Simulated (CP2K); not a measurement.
# Core excitations of vinylacetaldehyde, part 2 of 2

Where do the core excitations of vinylacetaldehyde lie (C K edge), and which settings decide that?

CP2K 2026.2; core excitations of vinylacetaldehyde by linear-response TDDFT with core-valence separation.

So far. Step 2 (Relaxing the start structure): The optimisation converged. Bond lengths (Å): C1–C2 1.337, C2–C3 1.508, C3–C4 1.520, C4–O5 1.219, C–H 1.090 to 1.119.

### Step 4. GW2X correction, C K edge

Level of this step: core excitations by linear-response TDDFT with core-valence separation, all-electron GAPW, PBEh(45%), GW2X correction of the core level (CP2K).

Changed: GW2X switched on. The orbitals of the earlier run with this functional and basis are copied in, so most of the SCF is skipped.

File run.inp:

```
&GLOBAL
  PROJECT mol
  RUN_TYPE ENERGY
  PRINT_LEVEL LOW
  PREFERRED_DIAG_LIBRARY SCALAPACK
&END GLOBAL
&FORCE_EVAL
  &DFT
    BASIS_SET_FILE_NAME EMSL_BASIS_SETS
    POTENTIAL_FILE_NAME POTENTIAL
    AUTO_BASIS RI_XAS MEDIUM
    CHARGE 0
    &MGRID
      CUTOFF 300
      REL_CUTOFF 50
      NGRIDS 5
    &END MGRID
    &QS
      METHOD GAPW
    &END QS
    &POISSON
      PERIODIC NONE
      PSOLVER WAVELET
    &END POISSON
    &SCF
      SCF_GUESS RESTART
      EPS_SCF 1.0E-07
      MAX_SCF 60
    &END SCF
    &XC
      &XC_FUNCTIONAL
        &HYB_GGA_XC_PBEH
          _BETA 0.45
        &END HYB_GGA_XC_PBEH
      &END XC_FUNCTIONAL
      &HF
        FRACTION 0.45
        &MEMORY
          MAX_MEMORY 4800
        &END MEMORY
      &END HF
    &END XC
    &XAS_TDP
      &DONOR_STATES
        DEFINE_EXCITED BY_INDEX
        ATOM_LIST 1 2 3 4
        STATE_TYPES 1s 1s 1s 1s
        N_SEARCH 5
        LOCALIZE
      &END DONOR_STATES
      TAMM_DANCOFF T
      N_EXCITED 30
      GRID C 150 200
      &KERNEL
        RI_REGION 3
        &XC_FUNCTIONAL
          &HYB_GGA_XC_PBEH
            _BETA 0.45
          &END HYB_GGA_XC_PBEH
        &END XC_FUNCTIONAL
        &EXACT_EXCHANGE
          FRACTION 0.45
        &END EXACT_EXCHANGE
      &END KERNEL
      &GW2X
      &END GW2X
    &END XAS_TDP
    &LOCALIZE
    &END LOCALIZE
  &END DFT
  &SUBSYS
    &CELL
      ABC 14 14 14
      PERIODIC NONE
    &END CELL
    &TOPOLOGY
      &CENTER_COORDINATES
      &END CENTER_COORDINATES
    &END TOPOLOGY
    &COORD
      C    -1.812499   -0.175532    0.121220
      C    -0.666187    0.090291   -0.514189
      C     0.584148    0.618284    0.142431
      C     1.650933   -0.464191    0.103737
      O     2.608117   -0.461125   -0.651552
      H    -1.928552    0.003204    1.191760
      H    -2.677727   -0.566639   -0.413711
      H    -0.585149   -0.103563   -1.587190
      H     0.375734    0.879022    1.191243
      H     0.970961    1.499621   -0.387963
      H     1.480220   -1.319371    0.804214
    &END COORD
    &KIND C
      BASIS_SET aug-cc-pVDZ
      POTENTIAL ALL
    &END KIND
    &KIND O
      BASIS_SET aug-cc-pVDZ
      POTENTIAL ALL
    &END KIND
    &KIND H
      BASIS_SET aug-cc-pVDZ
      POTENTIAL ALL
    &END KIND
  &END SUBSYS
&END FORCE_EVAL
```

Started as:

```bash
$ OMP_NUM_THREADS=2 cp2k.psmp -i run.inp -o run.out
```

Numbers of over 12 decimals in the logs are rounded to 6 here.

What it wrote:

```text
 [... SCF ...]
 Total energy:                                              -230.994937
 [...]
  # Start of calculations for donor state of type 1s for atom   2 of kind C
    The following localized MO(s) have been associated with the donor state(s)
    based on the overlap with the components of a minimal STO basis:
                                             Spin   MO index     overlap(sum)
                                                1          3          0.98740
    The next best overlap for spin 1 is 0.00000 for MO with index    1
    Mulliken population analysis retricted to the associated MO(s) yields:
                                                  Spin  MO index     charge
                                                     1         3      0.987
    - GW2X correction for donor MO with spin  1 and MO index    3:
                             iteration                convergence (eV)
                                     1                       11.264364
                                     2                        1.926137
                                     3                        0.023126
                                     4                        0.000003
      Final GW2X shift for this donor MO (eV):   5.889388
    Calculations done:
    First singlet XAS excitation energy (eV):                287.156031
    Ionization potentials for XPS (GW2X):                    292.541578
  # Start of calculations for donor state of type 1s for atom   3 of kind C
    The following localized MO(s) have been associated with the donor state(s)
    based on the overlap with the components of a minimal STO basis:
                                             Spin   MO index     overlap(sum)
                                                1          4          0.98804
    The next best overlap for spin 1 is 0.00000 for MO with index    1
    Mulliken population analysis retricted to the associated MO(s) yields:
                                                  Spin  MO index     charge
                                                     1         4      0.987
    - GW2X correction for donor MO with spin  1 and MO index    4:
                             iteration                convergence (eV)
[...]
Final GW2X shift for this donor MO (eV):   6.161713
    Calculations done:
    First singlet XAS excitation energy (eV):                288.884234
    Ionization potentials for XPS (GW2X):                    292.689814
  # Computing the RI 3-center Exchange integrals for batch    2(/   2) of 2 atoms of kind: C
  # Start of calculations for donor state of type 1s for atom   1 of kind C
    The following localized MO(s) have been associated with the donor state(s)
    based on the overlap with the components of a minimal STO basis:
                                             Spin   MO index     overlap(sum)
                                                1          5          0.98778
    The next best overlap for spin 1 is 0.00000 for MO with index    1
    Mulliken population analysis retricted to the associated MO(s) yields:
                                                  Spin  MO index     charge
                                                     1         5      0.987
    - GW2X correction for donor MO with spin  1 and MO index    5:
                             iteration                convergence (eV)
[...]
Final GW2X shift for this donor MO (eV):   6.152632
    Calculations done:
    First singlet XAS excitation energy (eV):                287.045218
    Ionization potentials for XPS (GW2X):                    292.398745
  # Start of calculations for donor state of type 1s for atom   4 of kind C
    The following localized MO(s) have been associated with the donor state(s)
    based on the overlap with the components of a minimal STO basis:
                                             Spin   MO index     overlap(sum)
                                                1          2          0.99519
    The next best overlap for spin 1 is 0.00000 for MO with index    1
    Mulliken population analysis retricted to the associated MO(s) yields:
                                                  Spin  MO index     charge
                                                     1         2      0.995
    - GW2X correction for donor MO with spin  1 and MO index    2:
                             iteration                convergence (eV)
[...]
2                        1.312037
                                     3                        0.008820
      Final GW2X shift for this donor MO (eV):   6.796668
    Calculations done:
    First singlet XAS excitation energy (eV):                288.398566
    Ionization potentials for XPS (GW2X):                    295.525582
  !===========================================================================!
  !     End of TDDFPT driven X-rays absorption spectroscopy calculations      !
  !===========================================================================!
 ENERGY| Total FORCE_EVAL ( QS ) energy [hartree]           -229.810315
```

It took 34 s on 2 threads of Arm Neoverse V1, shared host; peak memory 2 GiB.

The closing ENERGY line (-229.810 Ha) differs from the SCF total energy (-230.995 Ha); it is printed after the GW2X step and isn't used here.

Against PBEh(45%) in aug-cc-pVDZ, the leading lines move by +6.16 eV (C1, to 287.05), +5.89 eV (C2, to 287.16), +6.16 eV (C3, to 290.63) and +6.80 eV (C4, to 288.40).

| atom | GW2X shift (eV) | core ionisation energy (eV) | leading line (eV) | term value (eV) |
| --- | --- | --- | --- | --- |
| C1 | 6.15 | 292.40 | 287.05 | 5.35 |
| C2 | 5.89 | 292.54 | 287.16 | 5.38 |
| C3 | 6.16 | 292.69 | 290.63 | 2.06 |
| C4 | 6.80 | 295.53 | 288.40 | 7.13 |

### Step 5. Another basis, C K edge

Changed: basis from aug-cc-pVDZ to 6-31G*.

File run.inp:

```
&GLOBAL
  PROJECT mol
  RUN_TYPE ENERGY
  PRINT_LEVEL LOW
  PREFERRED_DIAG_LIBRARY SCALAPACK
&END GLOBAL
&FORCE_EVAL
  &DFT
    BASIS_SET_FILE_NAME EMSL_BASIS_SETS
    POTENTIAL_FILE_NAME POTENTIAL
    AUTO_BASIS RI_XAS MEDIUM
    CHARGE 0
    &MGRID
      CUTOFF 300
      REL_CUTOFF 50
      NGRIDS 5
    &END MGRID
    &QS
      METHOD GAPW
    &END QS
    &POISSON
      PERIODIC NONE
      PSOLVER WAVELET
    &END POISSON
    &SCF
      SCF_GUESS ATOMIC
      EPS_SCF 1.0E-07
      MAX_SCF 60
    &END SCF
    &XC
      &XC_FUNCTIONAL
        &HYB_GGA_XC_PBEH
          _BETA 0.45
        &END HYB_GGA_XC_PBEH
      &END XC_FUNCTIONAL
      &HF
        FRACTION 0.45
        &MEMORY
          MAX_MEMORY 4800
        &END MEMORY
      &END HF
    &END XC
    &XAS_TDP
      &DONOR_STATES
        DEFINE_EXCITED BY_INDEX
        ATOM_LIST 1 2 3 4
        STATE_TYPES 1s 1s 1s 1s
        N_SEARCH 5
        LOCALIZE
      &END DONOR_STATES
      TAMM_DANCOFF T
      N_EXCITED 30
      GRID C 150 200
      &KERNEL
        RI_REGION 3
        &XC_FUNCTIONAL
          &HYB_GGA_XC_PBEH
            _BETA 0.45
          &END HYB_GGA_XC_PBEH
        &END XC_FUNCTIONAL
        &EXACT_EXCHANGE
          FRACTION 0.45
        &END EXACT_EXCHANGE
      &END KERNEL
    &END XAS_TDP
    &LOCALIZE
    &END LOCALIZE
  &END DFT
  &SUBSYS
    &CELL
      ABC 14 14 14
      PERIODIC NONE
    &END CELL
    &TOPOLOGY
      &CENTER_COORDINATES
      &END CENTER_COORDINATES
    &END TOPOLOGY
    &COORD
      C    -1.812499   -0.175532    0.121220
      C    -0.666187    0.090291   -0.514189
      C     0.584148    0.618284    0.142431
      C     1.650933   -0.464191    0.103737
      O     2.608117   -0.461125   -0.651552
      H    -1.928552    0.003204    1.191760
      H    -2.677727   -0.566639   -0.413711
      H    -0.585149   -0.103563   -1.587190
      H     0.375734    0.879022    1.191243
      H     0.970961    1.499621   -0.387963
      H     1.480220   -1.319371    0.804214
    &END COORD
    &KIND C
      BASIS_SET 6-31G*
      POTENTIAL ALL
    &END KIND
    &KIND O
      BASIS_SET 6-31G*
      POTENTIAL ALL
    &END KIND
    &KIND H
      BASIS_SET 6-31G*
      POTENTIAL ALL
    &END KIND
  &END SUBSYS
&END FORCE_EVAL
```

What it wrote:

```text
 [... SCF ...]
 Total energy:                                              -230.957476
 [...]
  # Start of calculations for donor state of type 1s for atom   2 of kind C
    The following localized MO(s) have been associated with the donor state(s)
    based on the overlap with the components of a minimal STO basis:
                                             Spin   MO index     overlap(sum)
                                                1          3          0.99795
[...]
Mulliken population analysis retricted to the associated MO(s) yields:
                                                  Spin  MO index     charge
                                                     1         2      1.000
    Calculations done:
    First singlet XAS excitation energy (eV):                281.619003
  !===========================================================================!
  !     End of TDDFPT driven X-rays absorption spectroscopy calculations      !
  !===========================================================================!
 ENERGY| Total FORCE_EVAL ( QS ) energy [hartree]           -230.957476
```

It took 49 s on 2 threads; peak memory 1.5 GiB; 76 s of CPU time.

Against PBEh(45%) in aug-cc-pVDZ, the leading lines move by -0.02 eV (C1, to 280.87), +0.04 eV (C2, to 281.31) and +0.02 eV (C4, to 281.62). For C3 the rule picks another line of the list in the two runs, so no shift is given. The next line of C1 over the strength cut lies 3.84 eV higher, against 3.25.

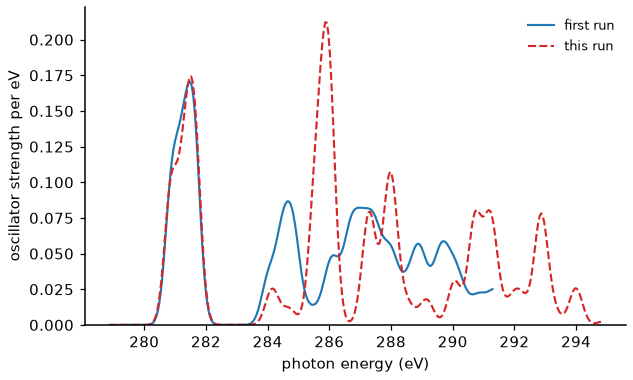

This run beside the first.

### Step 6. Another input, C K edge

In this try the input is made faulty on purpose, to show what that does.

File run.inp:

```
&GLOBAL
  PROJECT mol
  RUN_TYPE ENERGY
  PRINT_LEVEL LOW
  PREFERRED_DIAG_LIBRARY SCALAPACK
&END GLOBAL
&FORCE_EVAL
  &DFT
    BASIS_SET_FILE_NAME EMSL_BASIS_SETS
    POTENTIAL_FILE_NAME POTENTIAL
    AUTO_BASIS RI_XAS MEDIUM
    CHARGE 0
    &MGRID
      CUTOFF 300
      REL_CUTOFF 50
      NGRIDS 5
    &END MGRID
    &QS
      METHOD GAPW
    &END QS
    &POISSON
      PERIODIC NONE
      PSOLVER WAVELET
    &END POISSON
    &SCF
      SCF_GUESS ATOMIC
      EPS_SCF 1.0E-07
      MAX_SCF 3
    &END SCF
    &XC
      &XC_FUNCTIONAL
        &HYB_GGA_XC_PBEH
          _BETA 0.45
        &END HYB_GGA_XC_PBEH
      &END XC_FUNCTIONAL
      &HF
        FRACTION 0.45
        &MEMORY
          MAX_MEMORY 4800
        &END MEMORY
      &END HF
    &END XC
    &XAS_TDP
      &DONOR_STATES
        DEFINE_EXCITED BY_INDEX
        ATOM_LIST 1 2 3 4
        STATE_TYPES 1s 1s 1s 1s
        N_SEARCH 5
        LOCALIZE
      &END DONOR_STATES
      TAMM_DANCOFF T
      N_EXCITED 30
      GRID C 150 200
      &KERNEL
        RI_REGION 3
        &XC_FUNCTIONAL
          &HYB_GGA_XC_PBEH
            _BETA 0.45
          &END HYB_GGA_XC_PBEH
        &END XC_FUNCTIONAL
        &EXACT_EXCHANGE
          FRACTION 0.45
        &END EXACT_EXCHANGE
      &END KERNEL
    &END XAS_TDP
    &LOCALIZE
    &END LOCALIZE
  &END DFT
  &SUBSYS
    &CELL
      ABC 14 14 14
      PERIODIC NONE
    &END CELL
    &TOPOLOGY
      &CENTER_COORDINATES
      &END CENTER_COORDINATES
    &END TOPOLOGY
    &COORD
      C    -1.812499   -0.175532    0.121220
      C    -0.666187    0.090291   -0.514189
      C     0.584148    0.618284    0.142431
      C     1.650933   -0.464191    0.103737
      O     2.608117   -0.461125   -0.651552
      H    -1.928552    0.003204    1.191760
      H    -2.677727   -0.566639   -0.413711
      H    -0.585149   -0.103563   -1.587190
      H     0.375734    0.879022    1.191243
      H     0.970961    1.499621   -0.387963
      H     1.480220   -1.319371    0.804214
    &END COORD
    &KIND C
      BASIS_SET aug-cc-pVDZ
      POTENTIAL ALL
    &END KIND
    &KIND O
      BASIS_SET aug-cc-pVDZ
      POTENTIAL ALL
    &END KIND
    &KIND H
      BASIS_SET aug-cc-pVDZ
      POTENTIAL ALL
    &END KIND
  &END SUBSYS
&END FORCE_EVAL
```

What it wrote:

```text
[banner, memory and clock lines left out]
 [... set-up lines ...]
 [... banner ...]
 TOTAL NUMBERS AND MAXIMUM NUMBERS
  Total number of            - Atomic kinds:                                   3
                             - Atoms:                                         11
                             - Shell sets:                                    70
                             - Shells:                                        75
                             - Primitive Cartesian functions:                127
                             - Cartesian basis functions:                    179
                             - Spherical basis functions:                    169
  Maximum angular momentum of the orbital basis functions:                     2
 SCF PARAMETERS         Density guess:                                    ATOMIC
                        max_scf:                                               3
                        max_scf_history:                                       0
                        max_diis:                                              4
                        eps_scf:                                        1.00E-07
                        eps_scf_history:                                0.00E+00
                        eps_diis:                                       1.00E-01
                        eps_eigval:                                     1.00E-05
                        level_shift [a.u.]:                             0.000000
                        Mixing method:                           DIRECT_P_MIXING
                        No outer SCF
 Extrapolation method: initial_guess
 Number of electrons:                                                         38
 Number of occupied orbitals:                                                 19
 Number of molecular orbitals:                                                19
 Number of orbital functions:                                                169
 Number of independent orbital functions:                                    169
 SCF WAVEFUNCTION OPTIMIZATION
  Step     Update method      Time    Convergence         Total energy    Change
     1 P_Mix/Diag. 0.40E+00   12.7     0.67301254      -232.1071263547 -2.32E+02
     2 P_Mix/Diag. 0.40E+00    3.5     0.26037929      -231.4813120691  6.26E-01
     3 P_Mix/Diag. 0.40E+00    3.5     0.15607435      -231.2182765001  2.63E-01
  Leaving inner SCF loop after reaching     3 steps.
  Electronic density on regular grids:        -28.7315434169        9.2684565831
  Core density on regular grids:               38.0000000000       -0.0000000000
  Hard and soft densities (Lebedev):         -206.8057780477     -197.5373211971
  Total Rho_soft + Rho1_hard - Rho1_soft      -38.0000002675
  Total charge density (r-space):              -0.0000002675
  Total Rho_soft + Rho0_soft (g-space):        -0.0000003352
  Overlap energy of the core charge distribution:               1.0263e-05
  Self energy of the core charge distribution:               -197.823950
  Core Hamiltonian energy:                                    -33.918838
  Hartree energy:                                              72.596517
  Exchange-correlation energy:                                 -7.543603
  Hartree-Fock Exchange energy:                               -13.810100
  GAPW| Exc from hard and soft atomic rho1:                   -10.582246
  GAPW| local Eh = 1 center integrals:                        -40.136067
  Total energy:                                              -231.218277
 *******************************************************************************
 *   ___                                                                       *
 *  /   \                                                                      *
 * [ABORT]                                                                     *
 *  \___/     SCF run NOT converged. To continue the calculation regardless,   *
 *    |             please set the keyword IGNORE_CONVERGENCE_FAILURE.         *
 *  O/|                                                                        *
 * /| |                                                                        *
 * / \                                                            qs_scf.F:702 *
 *******************************************************************************
```

It took 22 s on 2 threads; peak memory 1.8 GiB.

No converged result was reached; the numbers in the log don't describe the system.

The fault put into the input: the SCF is cut at three steps.

### Step 7. The C K edge level by level

| level | exact exchange (%) | C1 (eV) | C2 (eV) | C3 (eV) | C4 (eV) |
| --- | --- | --- | --- | --- | --- |
| PBEh(45%) | 45 | 280.89 | 281.27 | 284.47* | 281.60 |
| PBEh(45%) + GW2X | 45 | 287.05 | 287.16 | 290.63* | 288.40 |

Leading lines; a star marks one with a weaker line over the strength cut below it.

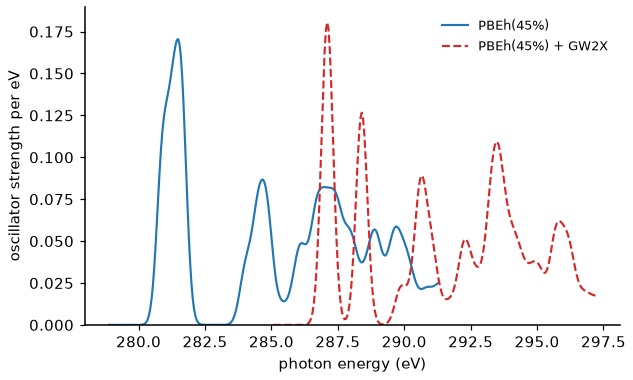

The spectrum at each level.

### Step 8. Summary of results

| Property | Result |
| --- | --- |
| C 1s ionisation energy, PBEh(45%) + GW2X | C1 292.40, C2 292.54, C3 292.69 and C4 295.53 eV |
| C K edge, leading lines, PBEh(45%) + GW2X | C1 287.05 eV, C2 287.16 eV, C3 290.63 eV and C4 288.40 eV |

At PBEh(45%) + GW2X the leading lines run from C1 (bonded to C and 2 H) to C3 (bonded to 2 C and 2 H) over 3.58 eV. Not shown: BHandHLYP at the C K edge, which gave a spurious low root or one that runs against the share of exact exchange. Lines are vertical, at one geometry, with no vibrational structure. GW2X ionisation energies and lines can be off by 1 to 2 eV either way, and a good line position may hide errors that cancel. These values hold no scalar relativity, about 0.1 eV for C 1s. Rydberg lines, and the discretised continuum above threshold, depend on the basis and the box.

[Banner, clock and machine lines of the logs are left out without a mark of their own.]

[Logs are printed without paths, hosts, clocks, repeated set-up lines and the standing remarks that a program may print on its own settings, such as how far it seeks lower states.]

[Hosts, paths, dates, database ids (printed as entryN), source tags and the programs' standing remarks are cut or masked in the printed files.]
